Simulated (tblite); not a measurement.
# C5H12As2: geometry relaxation (part 2 of 4)

Continued. System: C5H12As2, SMILES [AsH2]C[As]1CCCC1. Method: GFN2-xTB geometry optimisation, gas phase (tblite 0.8.0). 

Geometry of the input (Å):
```
As 3.5029  0.2327  -0.4630
C  1.9257  -0.8988  -0.7356
As 0.4842  -0.5416  0.5205
C  -1.2219  -1.4112  -0.0307
C  -2.0097  -0.2023  -0.4602
C  -1.7271  0.9257  0.4649
C  -0.2482  1.3028  0.3266
H  4.1434  -0.0479  0.9338
H  3.2020  1.7532  -0.6794
H  2.2466  -1.9631  -0.5467
H  1.5544  -0.8871  -1.7707
H  -1.0436  -2.1407  -0.8334
H  -1.6396  -1.8597  0.9041
H  -3.0816  -0.4983  -0.3961
H  -1.8254  0.0893  -1.5119
H  -2.3676  1.8120  0.2670
H  -1.8768  0.6825  1.5321
H  0.0552  1.9516  1.1554
H  -0.0826  1.7102  -0.6691
```

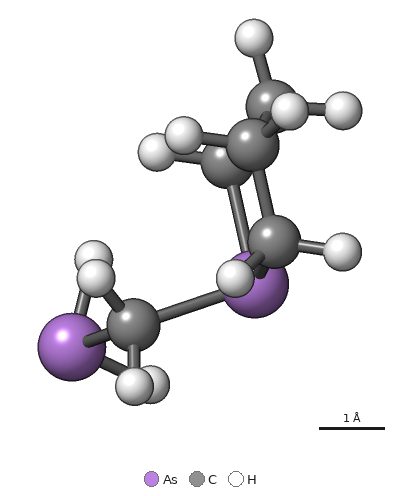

*The geometry at step 39 of the log (ball-and-stick view, seen at a tilt).*

Trajectory as extended XYZ, continued
```
19
Properties=species:S:1:pos:R:3:forces:R:3 step=24 energy=-585.97972
As    3.5111    0.1832   -0.6770   -0.0780  -0.0880  -0.0430
C     1.8103   -0.8422   -0.7120   -0.1850  -0.0200   0.0810
As    0.5952   -0.5552    0.8560    0.0950  -0.0350  -0.1570
C    -1.0396   -1.3702    0.0365    0.0380   0.0170   0.0120
C    -1.9497   -0.2351   -0.4364    0.0110   0.0270  -0.0050
C    -1.6756    0.9856    0.4346    0.0060   0.0330  -0.0110
C    -0.1691    1.2196    0.3849   -0.0310  -0.0280   0.0120
H     3.7030    0.0205    0.8089   -0.0010   0.0250  -0.0050
H     2.8586    1.5168   -0.4300   -0.0260   0.0120   0.0420
H     2.0617   -1.9128   -0.7235    0.0630   0.0860  -0.0160
H     1.2735   -0.6438   -1.6486    0.0690   0.0590   0.0470
H    -0.7614   -2.0292   -0.7899   -0.0460  -0.0440   0.0330
H    -1.5539   -1.9805    0.7853    0.0110   0.0320  -0.0050
H    -2.9996   -0.5357   -0.3966    0.0020   0.0510   0.0240
H    -1.7262    0.0373   -1.4705    0.0470  -0.0930  -0.0420
H    -2.2282    1.8607    0.0833   -0.0230  -0.0090  -0.0180
H    -1.9929    0.7721    1.4624    0.0620   0.0270  -0.0270
H     0.1425    2.0127    1.0709   -0.0280  -0.0540  -0.0130
H     0.1304    1.5055   -0.6305    0.0130   0.0010   0.0900
19
Properties=species:S:1:pos:R:3:forces:R:3 step=26 energy=-585.98616
As    3.4884    0.1818   -0.6766    0.0200  -0.0570  -0.0820
C     1.7895   -0.8434   -0.7105   -0.0120   0.0650   0.0560
As    0.5978   -0.5585    0.8576    0.0200  -0.0160  -0.0510
C    -1.0332   -1.3750    0.0420   -0.0660   0.0130  -0.0130
C    -1.9433   -0.2391   -0.4341    0.0900   0.0540   0.0000
C    -1.6671    0.9902    0.4284   -0.0320  -0.0970  -0.0500
C    -0.1630    1.2176    0.3843    0.0260   0.0150   0.0220
H     3.6939    0.0254    0.8054   -0.0020  -0.0080   0.0370
H     2.8448    1.5147   -0.4186   -0.0540   0.0450   0.0290
H     2.0520   -1.9088   -0.7323    0.0210   0.0170  -0.0480
H     1.2585   -0.6242   -1.6432    0.0130   0.0010  -0.0030
H    -0.7553   -2.0335   -0.7856   -0.0340  -0.0250   0.0310
H    -1.5527   -1.9903    0.7822    0.0120   0.0370   0.0420
H    -2.9939   -0.5322   -0.3967   -0.0250   0.0220   0.0340
H    -1.7121    0.0224   -1.4686    0.0270  -0.0570  -0.0670
H    -2.2223    1.8588    0.0702   -0.0200   0.0400  -0.0350
H    -1.9819    0.7842    1.4559    0.0060   0.0050   0.0450
H     0.1488    2.0068    1.0737   -0.0250  -0.0340   0.0170
H     0.1411    1.5125   -0.6258    0.0360  -0.0210   0.0350
19
Properties=species:S:1:pos:R:3:forces:R:3 step=28 energy=-585.98846
As    3.4815    0.1788   -0.6805    0.0180   0.0430   0.0050
C     1.7820   -0.8413   -0.7081    0.0710   0.0300  -0.0390
As    0.5996   -0.5604    0.8559   -0.0360  -0.0050   0.0500
C    -1.0334   -1.3763    0.0435   -0.0230   0.0000   0.0000
C    -1.9388   -0.2391   -0.4347   -0.0030  -0.0090  -0.0310
C    -1.6654    0.9896    0.4250   -0.0010  -0.0050  -0.0100
C    -0.1604    1.2167    0.3852    0.0050  -0.0080   0.0130
H     3.6896    0.0269    0.8050    0.0060  -0.0210  -0.0030
H     2.8370    1.5149   -0.4127   -0.0200   0.0000  -0.0010
H     2.0497   -1.9054   -0.7381   -0.0070   0.0080  -0.0420
H     1.2540   -0.6167   -1.6406   -0.0130  -0.0090  -0.0210
H    -0.7546   -2.0360   -0.7825   -0.0360  -0.0280   0.0200
H    -1.5516   -1.9915    0.7839   -0.0040   0.0410   0.0540
H    -2.9916   -0.5294   -0.3950    0.0080   0.0230   0.0100
H    -1.7057    0.0142   -1.4716    0.0110  -0.0310  -0.0350
H    -2.2206    1.8592    0.0639    0.0090  -0.0020  -0.0160
H    -1.9782    0.7886    1.4552   -0.0090  -0.0050   0.0010
H     0.1496    2.0037    1.0763   -0.0160  -0.0080   0.0410
H     0.1473    1.5128   -0.6224    0.0400  -0.0120   0.0050
19
Properties=species:S:1:pos:R:3:forces:R:3 step=30 energy=-585.99059
As    3.4790    0.1802   -0.6833    0.0220   0.1050   0.0680
C     1.7820   -0.8369   -0.7091    0.0170  -0.0340  -0.0640
As    0.5978   -0.5627    0.8566   -0.0050  -0.0090   0.0280
C    -1.0370   -1.3776    0.0446    0.0450  -0.0150   0.0310
C    -1.9356   -0.2395   -0.4380   -0.0780  -0.0450  -0.0280
C    -1.6643    0.9880    0.4211    0.0390   0.0910   0.0220
C    -0.1582    1.2159    0.3866   -0.0210  -0.0230   0.0050
H     3.6890    0.0265    0.8050    0.0050  -0.0210  -0.0450
H     2.8307    1.5166   -0.4084    0.0070  -0.0300  -0.0150
H     2.0485   -1.9018   -0.7458   -0.0060   0.0160  -0.0250
H     1.2514   -0.6127   -1.6410   -0.0070   0.0050  -0.0060
H    -0.7602   -2.0420   -0.7780   -0.0330  -0.0340   0.0170
H    -1.5521   -1.9880    0.7910   -0.0280   0.0420   0.0440
H    -2.9903   -0.5245   -0.3928    0.0190   0.0130  -0.0300
H    -1.6998    0.0043   -1.4777   -0.0120  -0.0020   0.0140
H    -2.2193    1.8590    0.0581    0.0340  -0.0400   0.0050
H    -1.9749    0.7910    1.4550   -0.0200  -0.0150  -0.0740
H     0.1483    1.9992    1.0827   -0.0100   0.0060   0.0380
H     0.1552    1.5142   -0.6189    0.0320  -0.0100   0.0150
19
Properties=species:S:1:pos:R:3:forces:R:3 step=32 energy=-585.99411
As    3.4743    0.1908   -0.6833    0.0290   0.0720   0.0380
C     1.7815   -0.8303   -0.7148   -0.0660  -0.0580  -0.0240
As    0.5950   -0.5680    0.8596    0.0760  -0.0160  -0.0570
C    -1.0408   -1.3812    0.0495    0.0460  -0.0170   0.0470
C    -1.9317   -0.2420   -0.4442   -0.0380  -0.0260   0.0300
C    -1.6592    0.9885    0.4132    0.0410   0.0490  -0.0040
C    -0.1539    1.2135    0.3901    0.0060  -0.0050   0.0100
H     3.6881    0.0236    0.8025   -0.0010  -0.0110  -0.0390
H     2.8179    1.5189   -0.4014    0.0070   0.0000   0.0020
H     2.0448   -1.8947   -0.7633    0.0200  -0.0030  -0.0010
H     1.2442   -0.6040   -1.6428    0.0040   0.0350   0.0030
H    -0.7724   -2.0564   -0.7673   -0.0200  -0.0320   0.0360
H    -1.5549   -1.9785    0.8072   -0.0480   0.0360   0.0220
H    -2.9878   -0.5151   -0.3916   -0.0150  -0.0270  -0.0770
H    -1.6891   -0.0149   -1.4874   -0.0460   0.0440   0.0740
H    -2.2143    1.8570    0.0463    0.0390  -0.0140   0.0020
H    -1.9700    0.7952    1.4485   -0.0500  -0.0280  -0.1080
H     0.1454    1.9905    1.0970    0.0010   0.0080   0.0130
H     0.1730    1.5162   -0.6102    0.0140  -0.0060   0.0330
19
Properties=species:S:1:pos:R:3:forces:R:3 step=34 energy=-585.99850
As    3.4685    0.2090   -0.6815   -0.0170  -0.0570  -0.0710
C     1.7765   -0.8248   -0.7237   -0.0330  -0.0020   0.0140
As    0.5983   -0.5758    0.8612    0.0930  -0.0170  -0.0820
C    -1.0416   -1.3861    0.0595   -0.0390   0.0050   0.0260
C    -1.9270   -0.2466   -0.4489    0.0660   0.0200   0.0660
C    -1.6500    0.9910    0.4017   -0.0120  -0.0940  -0.0490
C    -0.1465    1.2095    0.3967    0.0540   0.0090   0.0230
H     3.6838    0.0186    0.7961    0.0010   0.0020   0.0240
H     2.7988    1.5210   -0.3912   -0.0130   0.0730   0.0390
H     2.0400   -1.8867   -0.7874    0.0440  -0.0370   0.0080
H     1.2321   -0.5885   -1.6441    0.0060   0.0500  -0.0160
H    -0.7858   -2.0755   -0.7504   -0.0050  -0.0220   0.0700
H    -1.5610   -1.9646    0.8285   -0.0380   0.0210   0.0090
H    -2.9850   -0.5064   -0.3957   -0.0370  -0.0680  -0.0770
H    -1.6786   -0.0354   -1.4938   -0.0460   0.0750   0.0700
H    -2.2036    1.8551    0.0295    0.0310   0.0550  -0.0330
H    -1.9695    0.7993    1.4323   -0.0750  -0.0270  -0.0330
H     0.1423    1.9811    1.1149    0.0190  -0.0030  -0.0140
H     0.1984    1.5153   -0.5963   -0.0010   0.0160   0.0260
19
Properties=species:S:1:pos:R:3:forces:R:3 step=36 energy=-586.00451
As    3.4591    0.2305   -0.6845   -0.1010  -0.1200  -0.1040
C     1.7681   -0.8187   -0.7366    0.0660   0.0420  -0.0180
As    0.6103   -0.5878    0.8580   -0.0020  -0.0120   0.0010
C    -1.0441   -1.3927    0.0761   -0.0820   0.0240   0.0010
C    -1.9189   -0.2535   -0.4518    0.0620   0.0270   0.0010
C    -1.6374    0.9909    0.3842   -0.0540  -0.1060  -0.0060
C    -0.1332    1.2032    0.4075    0.0240  -0.0170   0.0160
H     3.6762    0.0122    0.7873    0.0100   0.0130   0.0460
H     2.7715    1.5276   -0.3731    0.0050   0.0820   0.0500
H     2.0365   -1.8778   -0.8202    0.0390  -0.0270  -0.0050
H     1.2156   -0.5624   -1.6460    0.0120   0.0250  -0.0410
H    -0.8039   -2.1031   -0.7209    0.0040  -0.0120   0.0880
H    -1.5729   -1.9439    0.8590   -0.0060   0.0060   0.0120
H    -2.9820   -0.5005   -0.4084    0.0120  -0.0830  -0.0260
H    -1.6681   -0.0563   -1.4964    0.0160   0.0770  -0.0140
H    -2.1843    1.8556    0.0035    0.0540   0.0580  -0.0600
H    -1.9766    0.8024    1.4061   -0.0730   0.0000   0.0820
H     0.1403    1.9688    1.1388    0.0330  -0.0230  -0.0290
H     0.2340    1.5145   -0.5750   -0.0190   0.0470   0.0060
19
Properties=species:S:1:pos:R:3:forces:R:3 step=39 energy=-586.01289
As    3.4401    0.2474   -0.6965   -0.0110   0.0610   0.0580
C     1.7663   -0.8098   -0.7580   -0.0360  -0.0310  -0.0250
As    0.6225   -0.6054    0.8487   -0.0870  -0.0080   0.0540
C    -1.0582   -1.3992    0.0975    0.0400   0.0030   0.0110
C    -1.9101   -0.2609   -0.4595   -0.0590  -0.0160  -0.0750
C    -1.6284    0.9846    0.3660   -0.0110   0.0940   0.0890
C    -0.1191    1.1922    0.4209   -0.0780  -0.0430  -0.0110
H     3.6758    0.0072    0.7788   -0.0060   0.0160  -0.0690
H     2.7490    1.5461   -0.3465    0.0630  -0.0480   0.0050
H     2.0442   -1.8670   -0.8584   -0.0050   0.0370  -0.0420
H     1.2071   -0.5316   -1.6577    0.0190  -0.0470  -0.0370
H    -0.8377   -2.1450   -0.6709    0.0090  -0.0140   0.0400
H    -1.5926   -1.9106    0.9036    0.0030   0.0210   0.0140
H    -2.9778   -0.5017   -0.4295    0.0680  -0.0480   0.0030
H    -1.6540   -0.0720   -1.5031    0.0900   0.0330  -0.0590
H    -2.1544    1.8589   -0.0315    0.0710  -0.0430  -0.0140
H    -1.9934    0.8031    1.3819   -0.0270   0.0560   0.0530
H     0.1396    1.9472    1.1683    0.0240  -0.0410  -0.0050
H     0.2713    1.5257   -0.5464   -0.0660   0.0150   0.0080
19
Properties=species:S:1:pos:R:3:forces:R:3 step=41 energy=-586.01785
As    3.4280    0.2574   -0.7005    0.0850   0.0930   0.0550
C     1.7643   -0.8060   -0.7705   -0.1110  -0.0270   0.0320
As    0.6216   -0.6154    0.8470   -0.0150  -0.0060  -0.0230
C    -1.0656   -1.4009    0.1085    0.0470  -0.0120   0.0070
C    -1.9065   -0.2634   -0.4681    0.0120  -0.0020   0.0130
C    -1.6274    0.9830    0.3627    0.0070   0.0360   0.0120
C    -0.1176    1.1836    0.4277   -0.0350   0.0010   0.0110
H     3.6778    0.0057    0.7712   -0.0190   0.0100  -0.0750
H     2.7446    1.5554   -0.3327    0.0420  -0.0590   0.0030
H     2.0505   -1.8599   -0.8805   -0.0200   0.0330  -0.0360
H     1.2066   -0.5211   -1.6694    0.0010  -0.0610  -0.0130
H    -0.8557   -2.1685   -0.6400    0.0130  -0.0120  -0.0020
H    -1.6025   -1.8900    0.9278   -0.0070   0.0450  -0.0050
H    -2.9718   -0.5085   -0.4407    0.0210  -0.0130  -0.0350
H    -1.6399   -0.0749   -1.5116    0.0710  -0.0030   0.0310
H    -2.1338    1.8597   -0.0508    0.0010  -0.0200   0.0180
H    -2.0059    0.8076    1.3767   -0.0040   0.0720  -0.0310
H     0.1411    1.9315    1.1819    0.0060  -0.0350   0.0310
H     0.2824    1.5341   -0.5308   -0.0940  -0.0390   0.0070
19
Properties=species:S:1:pos:R:3:forces:R:3 step=43 energy=-586.02166
As    3.4194    0.2730   -0.7019    0.0370  -0.0180  -0.0530
C     1.7543   -0.8024   -0.7796   -0.0060   0.0340   0.0190
As    0.6221   -0.6250    0.8474    0.0420  -0.0030  -0.0450
C    -1.0670   -1.4034    0.1201   -0.0130  -0.0110  -0.0100
C    -1.8993   -0.2666   -0.4739    0.0740   0.0040   0.0620
C    -1.6240    0.9837    0.3578   -0.0040  -0.0530  -0.0480
C    -0.1156    1.1753    0.4363    0.0200   0.0230   0.0330
H     3.6724    0.0040    0.7589   -0.0010  -0.0070   0.0100
H     2.7354    1.5580   -0.3174    0.0000   0.0110   0.0210
H     2.0498   -1.8510   -0.9073   -0.0220   0.0100  -0.0020
H     1.1988   -0.5110   -1.6777   -0.0260  -0.0430   0.0020
H    -0.8660   -2.1889   -0.6122    0.0060   0.0020  -0.0150
H    -1.6105   -1.8706    0.9485   -0.0030   0.0430  -0.0130
H    -2.9633   -0.5145   -0.4527   -0.0030   0.0130  -0.0560
H    -1.6204   -0.0811   -1.5164    0.0500  -0.0220   0.0850
H    -2.1133    1.8602   -0.0710   -0.0550   0.0230   0.0140
H    -2.0177    0.8188    1.3675   -0.0040   0.0600  -0.0410
H     0.1436    1.9163    1.1966   -0.0070  -0.0180   0.0530
H     0.2916    1.5347   -0.5153   -0.0860  -0.0500  -0.0150
19
Properties=species:S:1:pos:R:3:forces:R:3 step=45 energy=-586.02503
As    3.4113    0.2883   -0.7073   -0.0510  -0.0790  -0.0820
C     1.7433   -0.7961   -0.7889    0.1090   0.0490  -0.0510
As    0.6270   -0.6353    0.8455    0.0390   0.0040   0.0000
C    -1.0678   -1.4077    0.1323   -0.0190  -0.0040   0.0000
C    -1.8879   -0.2713   -0.4761    0.0210  -0.0080   0.0160
C    -1.6189    0.9833    0.3489   -0.0130  -0.0150  -0.0050
C    -0.1113    1.1679    0.4478    0.0090   0.0020   0.0210
H     3.6648    0.0014    0.7465    0.0230  -0.0240   0.0470
H     2.7225    1.5605   -0.2990   -0.0070   0.0440   0.0140
H     2.0453   -1.8402   -0.9363   -0.0160  -0.0030   0.0360
H     1.1858   -0.5007   -1.6839   -0.0450  -0.0080   0.0040
H    -0.8754   -2.2096   -0.5848   -0.0130   0.0190  -0.0120
H    -1.6187   -1.8487    0.9694    0.0080   0.0060   0.0030
H    -2.9533   -0.5178   -0.4691    0.0160   0.0280  -0.0470
H    -1.5959   -0.0917   -1.5148    0.0590  -0.0190   0.0430
H    -2.0957    1.8613   -0.0922   -0.0490   0.0020  -0.0050
H    -2.0294    0.8351    1.3528   -0.0210   0.0220   0.0060
H     0.1457    1.9000    1.2169   -0.0160   0.0010   0.0390
H     0.2986    1.5306   -0.5000   -0.0340  -0.0170  -0.0260
19
Properties=species:S:1:pos:R:3:forces:R:3 step=47 energy=-586.02764
As    3.4038    0.2952   -0.7154   -0.0290  -0.0160  -0.0070
C     1.7411   -0.7895   -0.7990    0.0410  -0.0020  -0.0550
As    0.6323   -0.6427    0.8422    0.0220   0.0140   0.0200
C    -1.0698   -1.4111    0.1410    0.0190   0.0090   0.0240
C    -1.8789   -0.2749   -0.4768   -0.0300  -0.0010  -0.0270
C    -1.6169    0.9826    0.3434   -0.0140   0.0420   0.0470
C    -0.1093    1.1627    0.4573   -0.0230  -0.0100  -0.0060
H     3.6633   -0.0019    0.7397    0.0210  -0.0280  -0.0080
H     2.7166    1.5656   -0.2858    0.0090   0.0070  -0.0150
H     2.0430   -1.8323   -0.9538    0.0020  -0.0150   0.0440
H     1.1760   -0.4963   -1.6900   -0.0360   0.0190   0.0030
H    -0.8850   -2.2244   -0.5654   -0.0270   0.0230  -0.0080
H    -1.6247   -1.8303    0.9853    0.0140  -0.0330   0.0230
H    -2.9450   -0.5190   -0.4855    0.0150   0.0290  -0.0340
H    -1.5728   -0.0995   -1.5105    0.0670  -0.0060  -0.0170
H    -2.0869    1.8615   -0.1065   -0.0190  -0.0350  -0.0160
H    -2.0397    0.8490    1.3432   -0.0340  -0.0220   0.0350
H     0.1457    1.8869    1.2350   -0.0200   0.0100  -0.0020
H     0.2973    1.5275   -0.4906    0.0220   0.0140  -0.0010
19
Properties=species:S:1:pos:R:3:forces:R:3 step=49 energy=-586.02915
As    3.4010    0.2947   -0.7193    0.0390   0.0400   0.0250
C     1.7440   -0.7873   -0.8053   -0.0700  -0.0330   0.0150
As    0.6352   -0.6435    0.8406    0.0060   0.0180  -0.0030
C    -1.0702   -1.4113    0.1442    0.0130   0.0130   0.0220
C    -1.8765   -0.2751   -0.4773    0.0080   0.0150  -0.0050
C    -1.6190    0.9832    0.3453   -0.0160   0.0000   0.0180
C    -0.1113    1.1615    0.4601   -0.0180   0.0090  -0.0050
H     3.6667   -0.0051    0.7378    0.0040  -0.0240  -0.0500
H     2.7193    1.5689   -0.2839    0.0100  -0.0220  -0.0240
H     2.0435   -1.8315   -0.9536    0.0120  -0.0150   0.0180
H     1.1720   -0.4976   -1.6931   -0.0100   0.0160  -0.0020
H    -0.8904   -2.2265   -0.5611   -0.0190   0.0160  -0.0020
H    -1.6254   -1.8260    0.9907    0.0190  -0.0320   0.0210
H    -2.9418   -0.5181   -0.4948   -0.0040   0.0180  -0.0330
H    -1.5594   -0.1005   -1.5081    0.0470   0.0050  -0.0100
H    -2.0880    1.8596   -0.1098   -0.0130  -0.0210  -0.0080
H    -2.0459    0.8530    1.3441   -0.0260  -0.0340   0.0190
H     0.1441    1.8830    1.2406   -0.0150   0.0130  -0.0230
H     0.2923    1.5276   -0.4893    0.0320   0.0180   0.0270
19
Properties=species:S:1:pos:R:3:forces:R:3 step=52 energy=-586.03155
As    3.4018    0.2980   -0.7248   -0.0020  -0.0120  -0.0310
C     1.7405   -0.7870   -0.8123   -0.0290   0.0110   0.0590
As    0.6403   -0.6416    0.8388   -0.0500   0.0070   0.0070
C    -1.0697   -1.4104    0.1525   -0.0310  -0.0090  -0.0100
C    -1.8709   -0.2743   -0.4776    0.0350  -0.0050   0.0130
C    -1.6240    0.9834    0.3496   -0.0010  -0.0430  -0.0390
C    -0.1162    1.1613    0.4642    0.0050   0.0250   0.0170
H     3.6708   -0.0131    0.7269    0.0040  -0.0230  -0.0240
H     2.7237    1.5696   -0.2827   -0.0060  -0.0060  -0.0100
H     2.0438   -1.8319   -0.9509   -0.0070   0.0120  -0.0220
H     1.1632   -0.4970   -1.6970    0.0260  -0.0160   0.0030
H    -0.9001   -2.2264   -0.5547    0.0160   0.0020   0.0140
H    -1.6236   -1.8250    1.0011    0.0210   0.0080   0.0020
H    -2.9367   -0.5139   -0.5154    0.0140  -0.0040  -0.0240
H    -1.5311   -0.1011   -1.5033    0.0050   0.0170   0.0330
H    -2.0921    1.8541   -0.1162   -0.0130   0.0150   0.0220
H    -2.0590    0.8544    1.3466    0.0120  -0.0290  -0.0350
H     0.1399    1.8797    1.2463   -0.0090   0.0330  -0.0050
H     0.2896    1.5306   -0.4835    0.0090   0.0180   0.0310
```

Run time: the GFN2-xTB geometry optimisation behind this (19 atoms in its input) needed 1.2 s on one thread of Arm Neoverse N1, with a peak memory of 0.18 GiB. The host was shared, so the time is rough.
